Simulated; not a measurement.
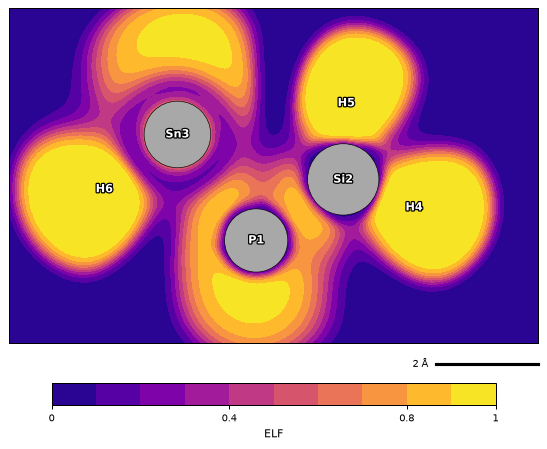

The picture shows: H3PSiSn (SMILES [SiH2]=[P]#[SnH]). ELF on the molecular plane. Grey discs cover the atomic cores.

Geometry: B3LYP-D3(BJ)/def2-SVP; core potentials replace the inner electrons of Sn.

Theory: isolated molecule in a Gaussian basis; Kohn-Sham density functional theory, functional PBE0.

```
atom    x (Å)    y (Å)    z (Å)
   P  -0.6147   1.8851  -0.7844
  Si  -0.3445  -0.1571  -1.1121
  Sn  -1.5449   1.4533   1.5944
   H   0.2066  -0.7179  -2.3812
   H  -0.6521  -1.2735  -0.1666
   H  -1.7627   3.2194   1.8232
```

What do the fields say about this system?

Answer.
- The section cuts through P, Si, Sn and H sites.
- Si–P (2.09 Å): the ELF peaks at about 0.90 between the atoms: a covalent bond.
- Sn–P (2.59 Å): the ELF peaks at about 0.85 in the valence shell of P, 1.0 Å from its nucleus, and drops to about 0.20 between the two atoms.
- Si–H (1.49 Å): the ELF climbs to about 1 towards the hydrogen, as it does in any bond to H.
- Sn–H (1.79 Å): the ELF climbs to about 1 towards the hydrogen.
- The ELF also peaks beside P1, away from the bonds: lone-pair regions.

The run behind this (6 atoms in its input) took 10 s on one thread of Intel Xeon Platinum 8259CL (Skylake/Cascade Lake). Command: `dft run input.yaml --threads 1 --pin off --max-ram 2610MiB --events-out events.jsonl --progress --plain --runs-dir runs`. The host was shared, so the time is rough. The program was a development build.
